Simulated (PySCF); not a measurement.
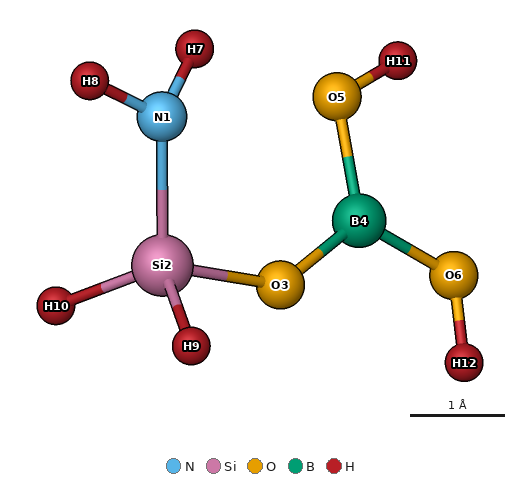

The input geometry (ball-and-stick view, seen at a tilt; atoms are numbered from 1 in the order of the input). Bond lengths as drawn: B–O 1.33 to 1.38 Å, H–N 1.01 to 1.03 Å, H–O 0.95 to 0.96 Å, H–Si 1.46 to 1.47 Å, N–Si 1.69 Å and O–Si 1.61 Å.

Run report: BSiNH6O3, geometry relaxation (part 1 of 2)

System: BSiNH6O3, SMILES N[SiH2]OB(O)O.
Method: PBE0-D3(BJ)/def2-SVP geometry optimisation, gas phase (PySCF 2.14.0).

Input
```
{"job": {"xc": "PBE0", "basis": "def2-SVP", "d3": "d3bj", "grid": 1, "shake": 0.01, "kind": "geom"}, "charge": 0, "multiplicity": 1}
N     -1.889010     0.381920     0.652720
Si    -1.132900    -0.995540     0.028860
O      0.461040    -0.755230     0.021250
B      1.404680     0.246280    -0.029680
O      0.966030     1.534060    -0.163570
O      2.707770    -0.004130     0.037570
H     -1.457900     1.293430     0.465810
H     -2.896320     0.497650     0.635800
H     -1.304580    -2.078830     1.004590
H     -1.453380    -1.365200    -1.344130
H      1.695520     2.150360    -0.167900
H      2.938720    -0.933020     0.143810
```

The first line tells a small driver script what to run in PySCF; the rest is the geometry in Å.

Run as:
```bash
OMP_NUM_THREADS=1 python <driver script> task.json out
```

Output
```
step   0  E = -597.82384991  max force = 0.050119
step   1  E = -597.83098508  max force = 0.016793
step   2  E = -597.83144430  max force = 0.007256
step   3  E = -597.83162306  max force = 0.005098
step   4  E = -597.83186440  max force = 0.002112
step   5  E = -597.83208995  max force = 0.001745
step   6  E = -597.83275961  max force = 0.007639
step   7  E = -597.83321151  max force = 0.007675
step   8  E = -597.83361687  max force = 0.002477
step   9  E = -597.83373693  max force = 0.002049
step  10  E = -597.83379246  max force = 0.001823
step  11  E = -597.83393250  max force = 0.001448
step  12  E = -597.83434393  max force = 0.004985
step  13  E = -597.81837857  max force = 0.032194
step  14  E = -597.83339773  max force = 0.013452
step  15  E = -597.83463420  max force = 0.008448
step  16  E = -597.83509350  max force = 0.005558
step  17  E = -597.83543576  max force = 0.002233
step  18  E = -597.83548540  max force = 0.002021
step  19  E = -597.83545186  max force = 0.002776
step  20  E = -597.83552696  max force = 0.001219
step  21  E = -597.83553957  max force = 0.000631
step  22  E = -597.83555192  max force = 0.000744
step  23  E = -597.83555536  max force = 0.000859
step  24  E = -597.83556924  max force = 0.000606
step  25  E = -597.83558599  max force = 0.000330
step  26  E = -597.83563561  max force = 0.000941
step  27  E = -597.83565876  max force = 0.000957
step  28  E = -597.83568091  max force = 0.000491
step  29  E = -597.83569134  max force = 0.000312
optimisation converged
```

Trajectory as extended XYZ (Å, eV, eV/Å), 30 frames, from step=0 to step=29
```
12
Properties=species:S:1:pos:R:3:forces:R:3 step=0 energy=-16267.61555
N    -1.8890    0.3819    0.6527   -0.5241   1.4941   0.1773
Si   -1.1329   -0.9955    0.0289   -0.5332  -0.3499   0.4314
O     0.4610   -0.7552    0.0213    2.5772   0.7133  -0.0561
B     1.4047    0.2463   -0.0297   -2.0686  -0.2342  -0.0982
O     0.9660    1.5341   -0.1636   -0.2708  -0.1169   0.0340
O     2.7078   -0.0041    0.0376    1.5814  -0.3176   0.1085
H    -1.4579    1.2934    0.4658    0.0111  -0.4230  -0.0196
H    -2.8963    0.4976    0.6358   -0.0389  -0.1572   0.0949
H    -1.3046   -2.0788    1.0046   -0.4162  -0.6133   0.0209
H    -1.4534   -1.3652   -1.3441   -0.4281  -0.3572  -0.6538
H     1.6955    2.1504   -0.1679    0.2821   0.2751  -0.0153
H     2.9387   -0.9330    0.1438   -0.1721   0.0868  -0.0238
12
Properties=species:S:1:pos:R:3:forces:R:3 step=1 energy=-16267.80971
N    -1.8182    0.3955    0.6491   -0.0111  -0.0900   0.0119
Si   -1.1029   -1.0532    0.0554    0.1028   0.0953  -0.1660
O     0.5570   -0.7999    0.0324   -0.4845  -0.2684   0.0268
B     1.3607    0.2860   -0.0142    0.8635  -0.0827   0.0532
O     0.8508    1.5508   -0.1158    0.0423  -0.0064  -0.0060
O     2.7303    0.1119    0.0426   -0.5909   0.3339  -0.0452
H    -1.3273    1.2436    0.3804    0.0127   0.0871  -0.0149
H    -2.8225    0.5319    0.6475    0.0082  -0.0391   0.0399
H    -1.3851   -2.2170    0.9423    0.0029   0.0359   0.0554
H    -1.5035   -1.4633   -1.3342    0.0750   0.0464   0.0494
H     1.5548    2.2083   -0.1191   -0.0465  -0.0231  -0.0078
H     2.9415   -0.8218    0.1205    0.0255  -0.0887   0.0035
12
Properties=species:S:1:pos:R:3:forces:R:3 step=2 energy=-16267.82221
N    -1.8060    0.4022    0.6598    0.0145   0.0178  -0.0118
Si   -1.1049   -1.0409    0.0383    0.0756   0.0601  -0.0269
O     0.5559   -0.8246    0.0341    0.0401  -0.2194   0.0707
B     1.3754    0.2571   -0.0085    0.0957  -0.0726  -0.0536
O     0.8215    1.4998   -0.1412    0.1486   0.2026  -0.0037
O     2.7390    0.1270    0.0620   -0.3731   0.0224   0.0001
H    -1.3129    1.2573    0.4109   -0.0270  -0.0215  -0.0201
H    -2.8097    0.5404    0.6714   -0.0057  -0.0364   0.0446
H    -1.4100   -2.2043    0.9187   -0.0248   0.0034   0.0125
H    -1.4907   -1.4249   -1.3581    0.0264   0.0292  -0.0078
H     1.4983    2.1838   -0.1536   -0.0133   0.0286  -0.0058
H     2.9797   -0.8001    0.1530    0.0430  -0.0141   0.0019
12
Properties=species:S:1:pos:R:3:forces:R:3 step=3 energy=-16267.82707
N    -1.8228    0.3861    0.6830    0.1227   0.1085  -0.0386
Si   -1.1077   -1.0312    0.0222   -0.0045  -0.0635   0.0681
O     0.5504   -0.8284    0.0330    0.1863   0.1742   0.0706
B     1.3748    0.2563   -0.0168   -0.1981   0.0761  -0.1052
O     0.8655    1.5147   -0.1968   -0.2214  -0.0234   0.0168
O     2.7235    0.1253    0.0907    0.2050  -0.2621   0.0583
H    -1.3510    1.2587    0.4504   -0.0761  -0.0423  -0.0298
H    -2.8287    0.5000    0.7190   -0.0054  -0.0103   0.0434
H    -1.4183   -2.2049    0.8881   -0.0417  -0.0192  -0.0350
H    -1.4761   -1.3850   -1.3832   -0.0189   0.0220  -0.0522
H     1.5593    2.1807   -0.2133    0.0212  -0.0311   0.0086
H     2.9668   -0.7995    0.2104    0.0309   0.0711  -0.0050
12
Properties=species:S:1:pos:R:3:forces:R:3 step=4 energy=-16267.83364
N    -1.8060    0.3928    0.6798    0.0501   0.0428  -0.0101
Si   -1.1030   -1.0329    0.0237   -0.0387  -0.0123   0.0166
O     0.5559   -0.8337    0.0338    0.0860   0.0087   0.0417
B     1.3719    0.2531   -0.0205   -0.1043   0.0538   0.0070
O     0.8428    1.5060   -0.1889   -0.0509  -0.0331  -0.0141
O     2.7229    0.1228    0.0910    0.1086  -0.0799   0.0009
H    -1.3381    1.2611    0.4296   -0.0350  -0.0047  -0.0338
H    -2.8113    0.5091    0.7283   -0.0034  -0.0211   0.0453
H    -1.4257   -2.2058    0.8867   -0.0266  -0.0042  -0.0271
H    -1.4776   -1.3805   -1.3836    0.0067   0.0125  -0.0232
H     1.5294    2.1796   -0.2029    0.0153  -0.0031   0.0026
H     2.9743   -0.7991    0.2097   -0.0078   0.0407  -0.0059
12
Properties=species:S:1:pos:R:3:forces:R:3 step=5 energy=-16267.83978
N    -1.7917    0.3946    0.6923    0.0089  -0.0047   0.0119
Si   -1.0983   -1.0273    0.0171   -0.0652   0.0191  -0.0294
O     0.5627   -0.8428    0.0441    0.0224  -0.0898   0.0686
B     1.3717    0.2469   -0.0166   -0.0741   0.0196  -0.0461
O     0.8283    1.4899   -0.2158    0.0667  -0.0285   0.0067
O     2.7230    0.1222    0.1065    0.0634   0.0753  -0.0015
H    -1.3423    1.2666    0.4254   -0.0141   0.0202  -0.0405
H    -2.7960    0.5002    0.7749    0.0028  -0.0255   0.0463
H    -1.4484   -2.2101    0.8551   -0.0148   0.0035  -0.0171
H    -1.4661   -1.3428   -1.4013    0.0284   0.0093   0.0031
H     1.5094    2.1690   -0.2368    0.0039   0.0157  -0.0011
H     2.9833   -0.7937    0.2420   -0.0283  -0.0143  -0.0008
12
Properties=species:S:1:pos:R:3:forces:R:3 step=6 energy=-16267.85800
N    -1.7489    0.3907    0.7571   -0.0892  -0.0970   0.0115
Si   -1.0822   -0.9925   -0.0190   -0.1221   0.0784  -0.1193
O     0.5839   -0.8796    0.0845   -0.0539  -0.2697   0.0754
B     1.3758    0.2162   -0.0267   -0.0986  -0.0451   0.0021
O     0.8014    1.4180   -0.3604    0.3204  -0.0227   0.0384
O     2.7191    0.1278    0.1845    0.0389   0.3928  -0.0981
H    -1.4087    1.2901    0.4343    0.0168   0.0737  -0.0355
H    -2.7324    0.4256    0.9992    0.0200  -0.0267   0.0368
H    -1.5406   -2.2123    0.7038    0.0253   0.0094   0.0128
H    -1.4018   -1.1638   -1.4765    0.0497   0.0120   0.0725
H     1.4673    2.1117   -0.4068   -0.0357   0.0464  -0.0183
H     3.0026   -0.7592    0.4128   -0.0716  -0.1514   0.0218
12
Properties=species:S:1:pos:R:3:forces:R:3 step=7 energy=-16267.87029
N    -1.7489    0.3840    0.7982   -0.1069  -0.0897  -0.0629
Si   -1.0703   -0.9550   -0.0427   -0.1147   0.0814  -0.0895
O     0.5950   -0.8977    0.1357   -0.0601  -0.2463   0.0792
B     1.3850    0.1950   -0.0225   -0.0510  -0.0817  -0.0597
O     0.8132    1.3650   -0.4571    0.3088  -0.0173   0.0777
O     2.7240    0.1293    0.2252    0.0104   0.3947  -0.0975
H    -1.5177    1.3081    0.4514    0.0194   0.0787   0.0022
H    -2.6975    0.3410    1.1525    0.0274  -0.0183   0.0205
H    -1.6000   -2.1962    0.5875    0.0586  -0.0045   0.0291
H    -1.3289   -1.0198   -1.5195    0.0288   0.0215   0.0854
H     1.4763    2.0580   -0.5406   -0.0492   0.0381  -0.0179
H     3.0054   -0.7390    0.5188   -0.0715  -0.1566   0.0333
12
Properties=species:S:1:pos:R:3:forces:R:3 step=8 energy=-16267.88132
N    -1.7749    0.3845    0.8016   -0.0720  -0.0359  -0.1274
Si   -1.0633   -0.9277   -0.0542   -0.0756   0.0520   0.0262
O     0.5996   -0.9058    0.1757   -0.0004  -0.0799   0.0076
B     1.3972    0.1793   -0.0192   -0.0200  -0.0223  -0.0009
O     0.8406    1.3405   -0.4880    0.1117  -0.0027   0.0176
O     2.7357    0.1266    0.2357    0.0069   0.1272  -0.0383
H    -1.6228    1.3233    0.4483    0.0223   0.0139   0.0365
H    -2.6898    0.2830    1.2245    0.0227  -0.0118   0.0200
H    -1.6120   -2.1811    0.5333    0.0449  -0.0068   0.0227
H    -1.2783   -0.9402   -1.5341    0.0068   0.0226   0.0220
H     1.5038    2.0295   -0.5948   -0.0251   0.0055  -0.0027
H     2.9997   -0.7392    0.5581   -0.0222  -0.0619   0.0168
12
Properties=species:S:1:pos:R:3:forces:R:3 step=9 energy=-16267.88459
N    -1.8042    0.3836    0.7844   -0.0335  -0.0093  -0.1054
Si   -1.0650   -0.9211   -0.0557    0.0060   0.0029   0.0624
O     0.5985   -0.8988    0.1845    0.0111   0.0443  -0.0075
B     1.4050    0.1813   -0.0132    0.0138  -0.0049  -0.0197
O     0.8651    1.3488   -0.4802   -0.0397   0.0132   0.0001
O     2.7453    0.1204    0.2339   -0.0091  -0.0615   0.0267
H    -1.6634    1.3289    0.4437    0.0139  -0.0159   0.0294
H    -2.7102    0.2658    1.2212    0.0211  -0.0050   0.0299
H    -1.5891   -2.1818    0.5382   -0.0057   0.0070   0.0037
H    -1.2707   -0.9337   -1.5343    0.0058   0.0102  -0.0202
H     1.5323    2.0328   -0.5893    0.0055  -0.0039   0.0045
H     2.9920   -0.7535    0.5538    0.0107   0.0230  -0.0040
12
Properties=species:S:1:pos:R:3:forces:R:3 step=10 energy=-16267.88610
N    -1.8214    0.3819    0.7747   -0.0415   0.0028  -0.0938
Si   -1.0627   -0.9106   -0.0626    0.0258  -0.0187   0.0573
O     0.5986   -0.8964    0.1985    0.0071   0.0584  -0.0280
B     1.4102    0.1779   -0.0110    0.0126   0.0052   0.0190
O     0.8764    1.3434   -0.4895   -0.0586   0.0026  -0.0108
O     2.7489    0.1146    0.2434    0.0025  -0.0809   0.0247
H    -1.7053    1.3327    0.4418    0.0150  -0.0108   0.0273
H    -2.7057    0.2431    1.2474    0.0241   0.0028   0.0289
H    -1.5913   -2.1749    0.5189   -0.0097  -0.0005  -0.0058
H    -1.2468   -0.9056   -1.5438   -0.0033   0.0062  -0.0154
H     1.5457    2.0243   -0.6040    0.0131  -0.0028   0.0047
H     2.9889   -0.7577    0.5731    0.0130   0.0358  -0.0081
12
Properties=species:S:1:pos:R:3:forces:R:3 step=11 energy=-16267.88991
N    -1.8694    0.3770    0.7332   -0.0715   0.0249  -0.0588
Si   -1.0594   -0.8917   -0.0811    0.0744  -0.0492   0.0287
O     0.5955   -0.8856    0.2294   -0.0133   0.0538  -0.0457
B     1.4207    0.1748    0.0033    0.0142   0.0053   0.0547
O     0.9027    1.3381   -0.4966   -0.0538  -0.0036  -0.0155
O     2.7569    0.0987    0.2692    0.0038  -0.0592   0.0125
H    -1.7996    1.3382    0.4230    0.0267   0.0073   0.0126
H    -2.6860    0.2027    1.3034    0.0191   0.0109   0.0381
H    -1.5937   -2.1636    0.4767   -0.0104  -0.0105  -0.0227
H    -1.1937   -0.8544   -1.5668   -0.0185  -0.0037  -0.0008
H     1.5791    2.0101   -0.6207    0.0163  -0.0064   0.0043
H     2.9825   -0.7716    0.6137    0.0131   0.0305  -0.0074
12
Properties=species:S:1:pos:R:3:forces:R:3 step=12 energy=-16267.90111
N    -2.0029    0.3493    0.6046   -0.2563   0.1364   0.0347
Si   -1.0580   -0.8582   -0.1274    0.2454  -0.1939  -0.0639
O     0.5756   -0.8541    0.3009   -0.0680   0.0324  -0.0526
B     1.4354    0.1728    0.0526    0.0319   0.0090   0.1099
O     0.9589    1.3379   -0.4814   -0.0263   0.0031  -0.0262
O     2.7654    0.0595    0.3409   -0.0047  -0.0042  -0.0198
H    -2.0183    1.3192    0.3274    0.1191   0.1137  -0.0735
H    -2.5672    0.1728    1.4215   -0.0248  -0.0409   0.1292
H    -1.5859   -2.1542    0.3755    0.0167  -0.0377  -0.0499
H    -1.0819   -0.7465   -1.6130   -0.0716  -0.0135   0.0126
H     1.6571    1.9842   -0.6206    0.0248  -0.0107   0.0014
H     2.9573   -0.8100    0.7059    0.0137   0.0064  -0.0021
12
Properties=species:S:1:pos:R:3:forces:R:3 step=13 energy=-16267.46667
N    -2.3122    0.1620    0.3661   -0.3598   1.6555   1.1687
Si   -1.0961   -0.8626   -0.1673    1.3847  -1.4776  -0.9637
O     0.4950   -0.7783    0.4219   -0.5226   0.2517  -0.0293
B     1.4055    0.2048    0.1812    0.2674   0.0282   0.2181
O     0.9967    1.4125   -0.3091   -0.0545  -0.0457  -0.0071
O     2.7299   -0.0014    0.4591   -0.1428   0.1201  -0.1204
H    -2.2061    1.1109    0.0534   -0.1761   0.6397  -1.5068
H    -2.0901    0.4386    1.3078   -0.4413  -0.7500   1.5522
H    -1.4870   -2.2273    0.2678    0.0151  -0.0832  -0.1698
H    -1.0063   -0.6029   -1.6281   -0.0154  -0.3012  -0.1618
H     1.7355    2.0113   -0.4500    0.0296   0.0084  -0.0024
H     2.8707   -0.8950    0.7843    0.0158  -0.0458   0.0224
12
Properties=species:S:1:pos:R:3:forces:R:3 step=14 energy=-16267.87536
N    -2.1638    0.2769    0.4425   -0.4454   0.6028   0.4790
Si   -1.0747   -0.8615   -0.1643    0.6917  -0.5848  -0.3639
O     0.5369   -0.8095    0.3530   -0.2276   0.0744  -0.0406
B     1.4294    0.1919    0.1198    0.0993   0.0141   0.1611
O     0.9980    1.3847   -0.3895   -0.0122  -0.0173  -0.0157
O     2.7542    0.0217    0.4124   -0.0481   0.0783  -0.0717
H    -2.1451    1.2460    0.1691    0.1763   0.2917  -0.4540
H    -2.3669    0.2735    1.4295   -0.1750  -0.2841   0.3962
H    -1.5392   -2.1855    0.3249    0.0084  -0.0469  -0.0892
H    -1.0309   -0.7048   -1.6441   -0.0984  -0.0987  -0.0137
H     1.7234    2.0021   -0.5203    0.0254  -0.0045   0.0011
H     2.9143   -0.8628    0.7539    0.0056  -0.0249   0.0114
12
Properties=species:S:1:pos:R:3:forces:R:3 step=15 energy=-16267.90901
N    -2.0854    0.3201    0.5061   -0.3816   0.2926   0.2135
Si   -1.0686   -0.8658   -0.1496    0.4344  -0.3169  -0.1818
O     0.5556   -0.8280    0.3179   -0.1302   0.0258  -0.0454
B     1.4337    0.1869    0.0880    0.0483   0.0047   0.1292
O     0.9834    1.3726   -0.4227   -0.0055  -0.0114  -0.0177
O     2.7608    0.0386    0.3785   -0.0204   0.0567  -0.0504
H    -2.0687    1.2928    0.2402    0.1583   0.1676  -0.1994
H    -2.4843    0.2193    1.4270   -0.0546  -0.1200   0.1955
H    -1.5604   -2.1714    0.3636   -0.0017  -0.0313  -0.0654
H    -1.0650   -0.7527   -1.6351   -0.0728  -0.0432   0.0160
H     1.6985    2.0027   -0.5501    0.0219  -0.0074   0.0000
H     2.9359   -0.8421    0.7231    0.0038  -0.0171   0.0059
```

Cost: the PBE0-D3(BJ)/def2-SVP geometry optimisation behind this (12 atoms in its input) took 2.4 min of wall time on one thread of Arm Neoverse V2, with a peak memory of 0.5 GiB. The host was shared with other jobs, which can slow a run.
